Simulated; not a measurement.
**ScCuSO (built on the sites of a database entry of ScCuS2): from the cell to its phonons**

Task: relax ScCuSO (built on the sites of a database entry of ScCuS2), then find its harmonic phonons.

Main program and level: unnamed code; DFT LDA, scalar-relativistic, plane waves, norm-conserving pseudopotentials.

The structure was built from a prototype and need not be the compound's stable phase.

## 1. The starting structure

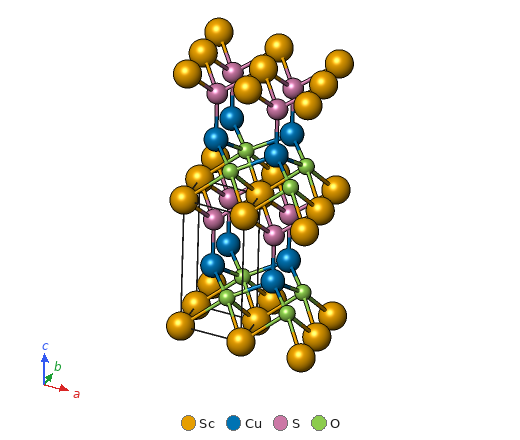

The starting structure, seen slightly off an axis (scandium orange, copper blue, sulfur pink, oxygen green). 2×2×2 cells are drawn. Bonds to atoms that aren't drawn are left out. Some periodic images of atoms are drawn too.

## 2. Rough relaxation

The start is far from rest, so a relaxation with loose tolerances brings it close first.

input.yaml reads:

```yaml
crystal:
  lattice:
    - [3.63917, 0.0, 0.0]
    - [-1.81958, 3.15161, 0.0]
    - [0.0, 0.0, 5.94425]
  atoms:
    - { symbol: Sc, position: [0.0, 0.0, 0.0] }
    - { symbol: Cu, position: [0.3333333333, 0.6666666667, 0.4126] }
    - { symbol: S, position: [0.3333333333, 0.6666666667, 0.776] }
    - { symbol: O, position: [0.6666666667, 0.3333333333, 0.2542] }
kpoints:
  mp_grid: { grid: [6, 6, 4] }
hamiltonian:
  xc: lda
  pseudopotentials: { kind: nc }
scf:
  occupations: { method: gaussian, width: 0.1 }
output:
  forces: true
  stress: true
  eigenvalues: true
relax:
  adjacent_minimum: "off"
  f_tol: 0.05
  max_steps: 80
  cell: { stress_tol: 0.5 }
```

The run is started by

```bash
dft run input.yaml --threads 4 --pin off --max-ram 14336MiB --backend cpu --events-out ev --progress --plain --runs-dir out
```

Numbers of over 12 decimals in the logs are rounded to 6 here.

The log of the run:

```text
The last accepted step is kept in <dir> (removed where the run ends without a failure and the disk answers)
Engine: dft, x86_64-unknown-linux-gnu
Pseudopotentials: kind: nc
Pseudopotential: Sc, nc, valence charge 11, recommended cutoff 1061.244064 eV (normal), Sc.nc.paw (PseudoDojo's, or run here from an input of PseudoDojo's: the run reads no file of this project's for it)
[...]
cell:  # Å, volume = 55.0082 Å³
    - [3.329544, -2.6411438631234597e-6, 1.535141752834039e-18]
    - [-1.664770, 2.883471, -1.4323102904422297e-18]
    - [2.507513541873999e-18, -1.2537659262287864e-18, 5.729636]
  atoms:
    - { symbol: Sc, position: [-9.251858297081581e-17, 1.734723958630325e-17, 0.043600] }
    - { symbol: Cu, position: [0.333333, 0.666667, 0.402982] }
    - { symbol: S, position: [0.333333, 0.666667, 0.774976] }
    - { symbol: O, position: [0.666667, 0.333333, 0.221241] }
[key lines of the parts left out:]
SCF converged after 4 iterations
Free energy (F): -7225.931365 eV
Fermi energy:    11.243973 eV
P = ⅓ Tr σ = -0.0492 GPa (-0.492 kbar)
```

Elapsed: 16 s, on 4 threads of Intel Xeon 6975P-C (Granite Rapids), shared host; peak memory 0.63 GiB; 61 s of CPU time.

Relaxation path:

```csv
step,energy less that of the first step (eV),largest force component (eV/Å),pressure (GPa),volume (Å³)
1,0.0000,2.2497,-15.31,68.18
2,-1.1611,0.9987,-9.26,60.41
3,-1.3701,1.0900,2.50,54.15
4,-1.3969,0.7536,2.58,54.19
5,-1.4204,0.1245,-0.59,55.19
6,-1.4212,0.0172,-0.04,55.01
7*,-1.4207,0.0172,-0.05,55.01
```

Relaxation steps marked * repeat the geometry before them on a plane-wave basis chosen anew for their cell, so energy and pressure can jump there.

Forces are held to the 6 operations that the run works with; a distortion that breaks them can't arise in this run.

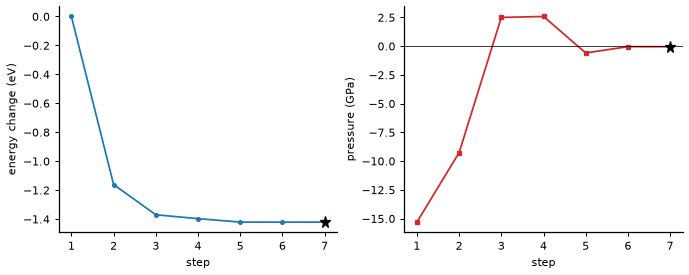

Energy and pressure along the relaxation. Stars mark steps on a basis chosen anew.

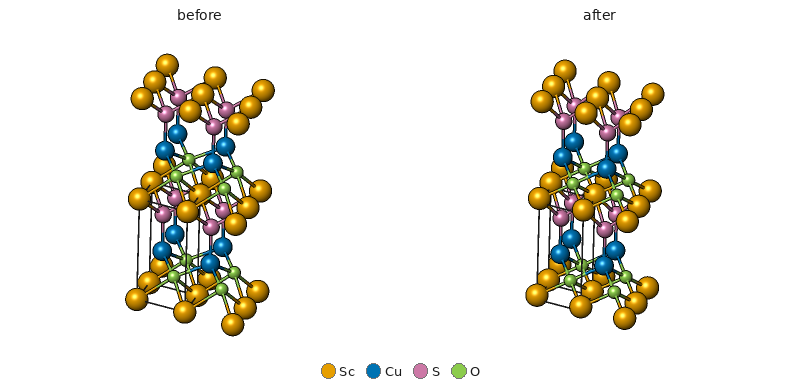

Before and after, at one scale. Bonds to atoms that aren't drawn are left out.

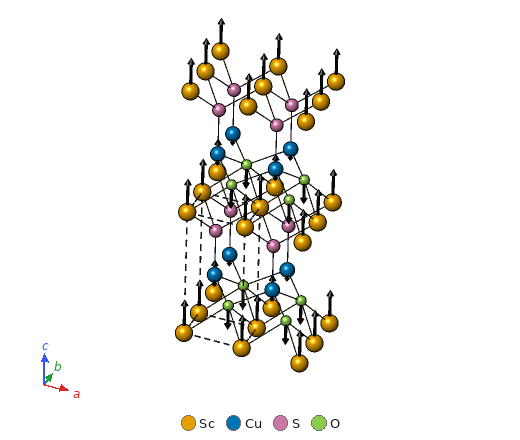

Displacements in the relaxation, exaggerated, measured against the changing cell; the longest in the cell stands for 0.25 Å. Bonds to atoms that aren't drawn are left out. 2×2×2 cells are drawn. Some periodic images of atoms are drawn too.

```csv
"conventional cell, symmetrised",before,after,change
a (Å),3.639,3.330,-8.5 %
b (Å),3.639,3.330,-8.5 %
c (Å),5.944,5.730,-3.6 %
volume (Å³/atom),17.04,13.75,-19.3 %
```

The atoms that moved most (Å, as changes of fractional coordinates times the final cell):

```csv
atom,dx,dy,dz,length
Sc1,0.000,0.000,0.250,0.250
O4,0.000,0.000,-0.189,0.189
Cu2,0.000,0.000,-0.055,0.055
S3,0.000,0.000,-0.006,0.006
```

Final coordinates:

```xyz
4
Lattice="3.3295 0.0000 0.0000 -1.6648 2.8835 0.0000 0.0000 0.0000 5.7296" Properties=species:S:1:pos:R:3 pbc="T T T"
Sc    0.0000    0.0000    0.2498
Cu    0.0000    1.9223    2.3089
S     0.0000    1.9223    4.4403
O     1.6648    0.9612    1.2676
```

A gap read on the k-mesh alone can miss the band edges.

This step gave:

```yaml
pressure: -0.04920 GPa
volume_per_atom: 13.75 Å³
gap_on_the_k_mesh: 0.2590 eV
direct_gap_on_mesh: 0.2590 eV
```

In this step the volume went from 17.04 to 13.75 Å³/atom.

## 3. Bringing the structure to rest

Harmonic phonons are second derivatives at a point where the forces vanish, and they are wanted at zero stress, so atoms and cell are relaxed first.

input.yaml reads:

```yaml
crystal:
  lattice:
    - [3.3295441019, -2.6411e-06, 0.0]
    - [-1.6647697637, 2.8834710959, 0.0]
    - [0.0, 0.0, 5.7296355206]
  atoms:
    - { symbol: Sc, position: [0.0, 0.0, 0.0436003747] }
    - { symbol: Cu, position: [0.3333333333, 0.6666666667, 0.402982447] }
    - { symbol: S, position: [0.3333333333, 0.6666666667, 0.7749760421] }
    - { symbol: O, position: [0.6666666667, 0.3333333333, 0.2212411362] }
kpoints:
  mp_grid: { grid: [12, 12, 6] }
hamiltonian:
  xc: lda
  pseudopotentials: { kind: nc }
scf:
  occupations: { method: gaussian, width: 0.01 }
output:
  forces: true
  stress: true
  eigenvalues: true
  write_density: true
  write_potential: true
  elf: true
  volumetric_format: npy
relax:
  adjacent_minimum: "off"
  f_tol: 0.005
  max_steps: 80
  cell: { stress_tol: 0.05 }
```

The log of the run:

```text
[...]
Crystal: 4 atoms, lattice volume = 55.008 Å³
Basis set: ecut = 1251.723767 eV, 5529 PW (Γ)
Bands: 26, of which v1, the nominal top of the filled ones, is band 21 counted from 1 (20 counted from 0)
Symmetry: 6 space group operations
[...]
k-points: 100 of 864 (time reversal used)
[...]
SCF iter   1: F=—  HF=-7228.019882 eV  |F-HF|=—  |Δ(HF+E_count)|=         —  Δρ=1.20e-1  dr2=1.50e1  ethr=3.10e-3  ⟨swp⟩=6.2  Hψ=12003  notcnv=0
[...]
SCF iter  10: F=-7225.937935 eV  HF=-7225.937935 eV  |F-HF|=6.32e-9  |Δ(HF+E_count)|=   8.62e-8  Δρ=9.66e-6  dr2=3.70e-8  ethr=2.38e-10  ⟨swp⟩=18.0  Hψ=23556  notcnv=0
SCF 1 converged in 10 iterations: F = -7225.937935 eV  dr2 = 3.70e-8
relax step   1: F+E_penalty+E_count = -7225.93793547 eV  Δ(F+E_penalty+E_count) = +0.000e0 eV  max|allowed force component| = 1.891e-2 eV/Å  Δτ_max = 0.0000 Å  P = -0.081 GPa  Ω = 55.008 Å³  (10 SCF iters, dr2 threshold 1.00e-7 eV, accepted)
Crystal: 4 atoms, lattice volume = 54.966 Å³
[...]
SCF iter   5: F=-7225.938008 eV  HF=-7225.938008 eV  |F-HF|=7.46e-9  |Δ(HF+E_count)|=   3.39e-8  Δρ=3.94e-6  dr2=1.16e-8  ethr=1.47e-10  ⟨swp⟩=9.8  Hψ=17741  notcnv=0
SCF 2 converged in 5 iterations: F = -7225.938008 eV  dr2 = 1.16e-8
relax step   2: F+E_penalty+E_count = -7225.93800758 eV  Δ(F+E_penalty+E_count) = -7.211e-5 eV  max|allowed force component| = 1.088e-2 eV/Å  Δτ_max = 0.0017 Å  P = -0.050 GPa  Ω = 54.966 Å³  energy of the carried Pulay correction = +3.426e-6 eV  (5 SCF iters, dr2 threshold 6.19e-8 eV, accepted)
Crystal: 4 atoms, lattice volume = 54.956 Å³
[...]
SCF iter   4: F=-7225.938020 eV  HF=-7225.938020 eV  |F-HF|=7.22e-9  |Δ(HF+E_count)|=   5.38e-8  Δρ=5.22e-6  dr2=1.57e-8  ethr=4.15e-11  ⟨swp⟩=8.6  Hψ=18796  notcnv=0
SCF 3 converged in 4 iterations: F = -7225.938020 eV  dr2 = 1.57e-8
relax step   3: F+E_penalty+E_count = -7225.93801959 eV  Δ(F+E_penalty+E_count) = -1.201e-5 eV  max|allowed force component| = 8.963e-3 eV/Å  Δτ_max = 0.0004 Å  P = -0.019 GPa  Ω = 54.956 Å³  energy of the carried Pulay correction = +4.239e-6 eV  (4 SCF iters, dr2 threshold 1.74e-8 eV, accepted)
[...]
relax step   4: F+E_penalty+E_count = -7225.93803073 eV  Δ(F+E_penalty+E_count) = -1.114e-5 eV  max|allowed force component| = 5.066e-3 eV/Å  Δτ_max = 0.0009 Å  P = +0.017 GPa  Ω = 54.938 Å³  energy of the carried Pulay correction = +5.687e-6 eV  (6 SCF iters, dr2 threshold 5.02e-9 eV, accepted)
[...]
relax step   5: F+E_penalty+E_count = -7225.93802992 eV  Δ(F+E_penalty+E_count) = +8.134e-7 eV  max|allowed force component| = 9.243e-3 eV/Å  Δτ_max = 0.0007 Å  P = -0.007 GPa  Ω = 54.945 Å³  energy of the carried Pulay correction = +5.152e-6 eV  (6 SCF iters, dr2 threshold 1.60e-9 eV, rejected (line search))
[...]
relax step   6: F+E_penalty+E_count = -7225.93803271 eV  Δ(F+E_penalty+E_count) = -1.976e-6 eV  max|allowed force component| = 2.403e-3 eV/Å  Δτ_max = 0.0003 Å  P = +0.005 GPa  Ω = 54.941 Å³  energy of the carried Pulay correction = +5.473e-6 eV  (7 SCF iters, accepted)
[...]
SCF iter   1: F=—  HF=-7225.937839 eV  |F-HF|=—  |Δ(HF+E_count)|=         —  Δρ=2.75e-6  dr2=1.05e-9  ethr=2.39e-7  ⟨swp⟩=3.9  Hψ=20244  notcnv=0
eigensolver tolerance schedule: the retry pair's looser diagonalisation over-reported the residual by 95897.45 of it (diagonalisation noise at an unbounded share of the residual, at the tolerance the schedule requests for it); recorded, not acted on — ethr = c·dr2/N_el stays at c = 1.0e-1
[...]
SCF iter   2: F=—  HF=-7225.938027 eV  |F-HF|=—  |Δ(HF+E_count)|=   1.89e-4  Δρ=2.24e-6  dr2=1.04e-9  ethr=2.49e-12  ⟨swp⟩=4.2  Hψ=7885  notcnv=0
[...]
SCF iter   4: F=-7225.938027 eV  HF=-7225.938027 eV  |F-HF|=2.73e-11  |Δ(HF+E_count)|=  4.73e-11  Δρ=3.27e-7  dr2=2.76e-11  ethr=1.00e-12  ⟨swp⟩=6.5  Hψ=14675  notcnv=0
SCF 7 converged in 4 iterations: F = -7225.938027 eV  dr2 = 2.76e-11
relax step   7: F+E_penalty+E_count = -7225.93802744 eV  Δ(F+E_penalty+E_count) = +5.269e-6 eV  max|allowed force component| = 2.401e-3 eV/Å  Δτ_max = 0.0000 Å  P = +0.004 GPa  Ω = 54.941 Å³  stress off target by 7.44e-3 GPa  SCF on the basis re-selected at this cell (its energy is not comparable with the rows above)  (4 SCF iters)
[...]
SCF converged after 4 iterations
Free energy (F): -7225.938027 eV
[...]
Internal energy: -7225.938027 eV  (E = F + TS)
E sigma→0 (E₀):  -7225.938027 eV
Fermi energy:    11.256712 eV
[...]
--- Forces (eV/Å), atoms counted from 1 ---
  atom   1  Sc     0.00000000    -0.00000000    -0.00043915
  atom   2  Cu    -0.00000000     0.00000000    -0.00198541
  atom   3  S     -0.00000000     0.00000000     0.00002047
  atom   4  O      0.00000000    -0.00000000     0.00240016
  max |Σ_I F_I| component: 3.93e-6 eV/Å
--- Stress (GPa, compression-positive) ---
        0.002299       0.000000      -0.000000
        0.000000       0.002299      -0.000000
       -0.000000      -0.000000       0.007445
  P = ⅓ Tr σ = 0.0040 GPa (0.040 kbar)
--- Band table (eV; the first three rows and the last of 100) ---
  k-point 0: bands = [... 17 lower, 9.2867, 9.7399, 11.1259, 11.1259, 11.3873, 13.3279, 13.3279, 13.4661, ... 1 higher]
  k-point 1: bands = [... 17 lower, 9.3422, 9.5393, 11.0308, 11.0308, 11.8650, 13.3108, 13.3108, 13.5014, ... 1 higher]
  k-point 2: bands = [... 17 lower, 9.4799, 9.4799, 10.8186, 10.8186, 12.6134, 13.2843, 13.2843, 13.6980, ... 1 higher]
  k-point 99: bands = [... 17 lower, 8.8320, 9.6218, 9.7454, 9.8577, 13.2590, 13.5201, 14.3784, 15.4487, ... 1 higher]
--- Relaxed structure (6 steps of the walk, 5 accepted, 1 SCFs on fresh bases) ---
[...]
cell:  # Å, volume = 54.9411 Å³
    - [3.326923, -2.6390152402834857e-6, 0]
    - [-1.663459, 2.881201, 0]
    - [0, 0, 5.731666]
  atoms:
    - { symbol: Sc, position: [-9.251804807066696e-17, 1.7347234759497057e-17, 0.043609] }
    - { symbol: Cu, position: [0.333333, 0.666667, 0.402783] }
    - { symbol: S, position: [0.333333, 0.666667, 0.774735] }
    - { symbol: O, position: [0.666667, 0.333333, 0.221673] }
```

Run time: 50 s. Hardware: 4 threads; peak memory 0.84 GiB; 3.3 min of CPU time.

Little changed from the start: no atom moved by 0.005 Å and no cell edge by 0.1 %.

Numbers from this step:

| Property | Result |
| --- | --- |
| pressure | 0.004014 GPa |
| gap on the k-mesh | 0.2614 eV |
| volume per atom | 13.74 Å³ |
| direct gap on mesh | 0.2614 eV |

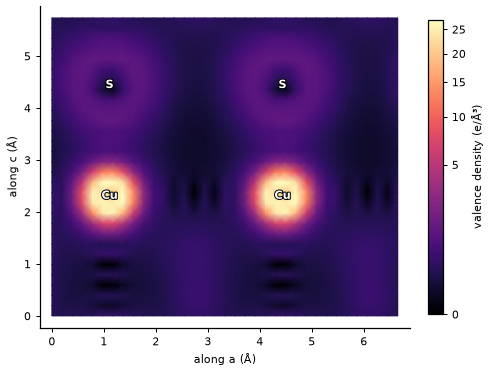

Valence density in the ac plane at fractional y = 0.667, with atoms of Cu and S within 0.2 Å of it. It is the smooth field of the valence electrons, not physical close to the nuclei. The colour scale is stretched toward low values.

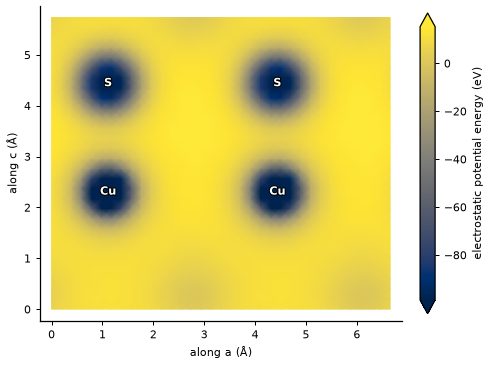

Electrostatic potential energy in the ac plane at fractional y = 0.667, with atoms of Cu and S within 0.2 Å of it. With pseudopotentials it is smooth inside the atoms' cores, unlike the true potential.

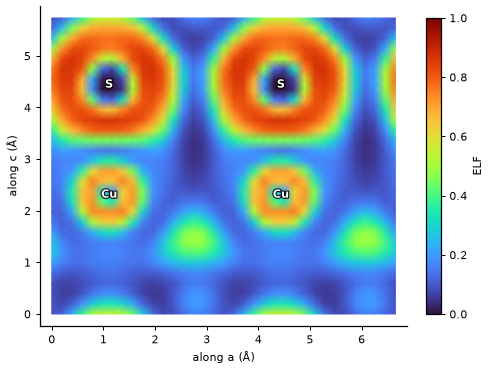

ELF in the ac plane at fractional y = 0.667, with atoms of Cu and S within 0.2 Å of it. It is the smooth field of the valence electrons, not physical close to the nuclei.

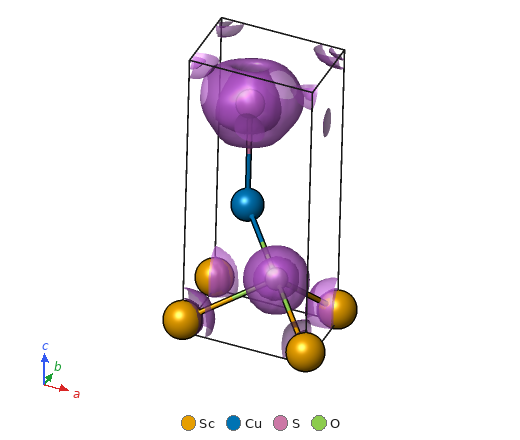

Surface of ELF = 0.81. Bonds to atoms that aren't drawn are left out.

In this step the volume went from 13.75 to 13.74 Å³/atom.

## 4. Tight relaxation, k-mesh 12×12×6

Phonons need a cell at rest on their own settings, so the relaxation is repeated with tight tolerances on forces and stress, using the mesh and the filling of the phonon run that follows.

input.yaml reads:

```yaml
crystal:
  lattice:
    - [3.3269229672, -2.639e-06, 0.0]
    - [-1.6634591982, 2.8812011256, 0.0]
    - [0.0, 0.0, 5.7316656713]
  atoms:
    - { symbol: Sc, position: [0.0, 0.0, 0.0436088119] }
    - { symbol: Cu, position: [0.3333333333, 0.6666666667, 0.4027834006] }
    - { symbol: S, position: [0.3333333333, 0.6666666667, 0.7747346128] }
    - { symbol: O, position: [0.6666666667, 0.3333333333, 0.2216731747] }
kpoints:
  mp_grid: { grid: [12, 12, 6] }
hamiltonian:
  xc: lda
  pseudopotentials: { kind: nc }
scf:
  occupations: { method: fixed }
output:
  forces: true
  stress: true
  eigenvalues: true
relax:
  adjacent_minimum: "off"
  f_tol: 0.001
  max_steps: 60
  cell: { stress_tol: 0.01 }
```

The log of the run:

```text
[...]
Crystal: 4 atoms, lattice volume = 54.941 Å³
Basis set: ecut = 1251.723767 eV, 5529 PW (Γ)
Bands: 26, of which v1, the nominal top of the filled ones, is band 21 counted from 1 (20 counted from 0)
Symmetry: 6 space group operations
[...]
k-points: 100 of 864 (time reversal used)
[...]
cell:  # Å, volume = 54.9415 Å³
    - [3.326966, -2.6390107486569906e-6, 0]
    - [-1.663481, 2.881239, 0]
    - [0, 0, 5.731564]
  atoms:
    - { symbol: Sc, position: [-9.2518613634001e-17, 1.7347206509016782e-17, 0.043609] }
    - { symbol: Cu, position: [0.333333, 0.666667, 0.402741] }
    - { symbol: S, position: [0.333333, 0.666667, 0.774722] }
    - { symbol: O, position: [0.666667, 0.333333, 0.221728] }
[key lines of the parts left out:]
SCF converged after 7 iterations
Free energy (F): -7225.938028 eV
Fermi energy:    11.125671 eV
P = ⅓ Tr σ = -0.0030 GPa (-0.030 kbar)
```

The job ended after 30 s (4 threads; peak memory 0.84 GiB).

Little changed from the start: no atom moved by 0.005 Å and no cell edge by 0.1 %.

Numbers from this step:

| Quantity | Value |
| --- | --- |
| pressure | -0.003044 GPa |
| gap on the k-mesh | 0.2618 eV |
| direct gap on mesh | 0.2618 eV |

The largest force component left is 0.96 meV/Å and the pressure is -0.003 GPa, within the tolerances set. The cell now holds 13.74 Å³/atom.

## 5. A first phonon run

The phonons are first tried on the mesh that the gap suggested.

input.yaml, the sections that differ from step 4:

```yaml
crystal:
  lattice:
    - [3.3269663896, -2.639e-06, 0.0]
    - [-1.6634809093, 2.8812387304, 0.0]
    - [0.0, 0.0, 5.7315639064]
  atoms:
    - { symbol: Sc, position: [0.0, 0.0, 0.043609255] }
    - { symbol: Cu, position: [0.3333333333, 0.6666666667, 0.4027407295] }
    - { symbol: S, position: [0.3333333333, 0.6666666667, 0.774721594] }
    - { symbol: O, position: [0.6666666667, 0.3333333333, 0.2217284215] }
output:
  eigenvalues: true
phonons:
  method: dfpt
  dielectric: true
  rigid_motions: translations
# kpoints, hamiltonian, scf: as in step 4
# relax: removed
```

The log of the run:

```text
[...]
Crystal: 4 atoms, lattice volume = 54.942 Å³
Basis set: ecut = 1251.723767 eV, 5529 PW (Γ), exchange–correlation on 80×80×144 points (8 copies of the dense FFT grid, shifted against one another)
Bands: 26, of which v1, the nominal top of the filled ones, is band 21 counted from 1 (20 counted from 0)
Symmetry: 6 space group operations
k-points: 242 of 864 (irreducible under 2 space group operations, time reversal used)
[...]
optical modes at Γ + LO–TO along q̂ = [1.0000, 0.0000, 0.0000]:
      ω (cm⁻¹)  modes    IR ((D/Å)²/amu)
[...]
optical modes at Γ + LO–TO along q̂ = [0.0000, 1.0000, 0.0000]:
      ω (cm⁻¹)  modes    IR ((D/Å)²/amu)
[...]
optical modes at Γ + LO–TO along q̂ = [0.0000, 0.0000, 1.0000]:
      ω (cm⁻¹)  modes    IR ((D/Å)²/amu)
[...]
243.31      1             0.1757
        273.98      2            51.4189
        430.38      1             6.7869
        487.85      1             5.9661
[key lines of the parts left out:]
SCF converged after 13 iterations
Free energy (F): -7225.938028 eV
Fermi energy:    11.125671 eV
```

The job ended after 6.3 min (4 threads; peak memory 12 GiB; 24 min of CPU time).

Numbers from this step:

* sum-rule residual before enforcement: 3.13e-4 eV/Å²
* miss of the charge sum rule: 0.001748 e
* estimated error of the dielectric tensor: 0.1139
* estimated error of the Born charges: 0.05328 e
* point group: 3m
* highest optical mode at the zone centre (no LO-TO term): 473.6 cm⁻¹
* lowest optical zone-centre mode: -102.2 cm⁻¹
* mean high-frequency dielectric constant: 10.24
* largest Born charge (third of the trace): 3.902 e
* top of the zone-centre spectrum with the field: 487.9 cm⁻¹

The highest optical mode at Γ without the field comes at 473.6 cm⁻¹, but the log warns of the mesh: “the force constants stand on the 12×12×6 k-mesh, whose period is 12.85 times the interband length at k = (0.0000, 0.0000, 0.0000), direct gap 0.262 eV, under 14: take them and everything formed from them as unconverged”.

## 6. Tight relaxation, k-mesh 15×15×8

The k mesh is raised to 15×15×8 since a zone-centre run on the first mesh warned that it was too coarse for the force constants, and the cell is relaxed again on it.

input.yaml, the sections that differ from step 5:

```yaml
kpoints:
  mp_grid: { grid: [15, 15, 8] }
output:
  forces: true
  stress: true
  eigenvalues: true
relax:
  adjacent_minimum: "off"
  f_tol: 0.001
  max_steps: 60
  cell: { stress_tol: 0.01 }
# crystal, hamiltonian, scf: as in step 5
# phonons: removed
```

The log of the run:

```text
[...]
Crystal: 4 atoms, lattice volume = 54.942 Å³
Basis set: ecut = 1251.723767 eV, 5529 PW (Γ)
Bands: 26, of which v1, the nominal top of the filled ones, is band 21 counted from 1 (20 counted from 0)
Symmetry: 6 space group operations
[...]
k-points: 192 of 1800 (time reversal used)
[...]
cell:  # Å, volume = 54.9415 Å³
    - [3.326966, -2.6390340403722094e-6, 0.0]
    - [-1.663481, 2.881239, 0.0]
    - [0.0, 0.0, 5.7315639064]
  atoms:
    - { symbol: Sc, position: [-9.251858538489118e-17, 1.7347234758152487e-17, 0.043609255] }
    - { symbol: Cu, position: [0.333333, 0.666667, 0.4027407295] }
    - { symbol: S, position: [0.333333, 0.666667, 0.774722] }
    - { symbol: O, position: [0.666667, 0.333333, 0.2217284215] }
[key lines of the parts left out:]
SCF converged after 7 iterations
Free energy (F): -7225.938082 eV
Fermi energy:    11.125550 eV
P = ⅓ Tr σ = -0.0026 GPa (-0.026 kbar)
```

The job ended after 34 s (4 threads; peak memory 1.1 GiB).

Little changed from the start: no atom moved by 0.005 Å and no cell edge by 0.1 %.

Numbers from this step:

```yaml
pressure: -0.002638 GPa
gap_on_the_k_mesh: 0.2620 eV
direct_gap_on_mesh: 0.2620 eV
```

The largest force component left is 0.68 meV/Å and the pressure is -0.003 GPa, within the tolerances set. The cell now holds 13.74 Å³/atom.

[end of part 1 of 2]

[Logs are printed without paths, hosts, clocks, repeated set-up lines and the standing remarks that a program may print on its own settings, such as how far it seeks lower states.]

[Hosts, paths, dates, database ids (printed as entryN), source tags and the programs' standing remarks are cut or masked in the printed files.]
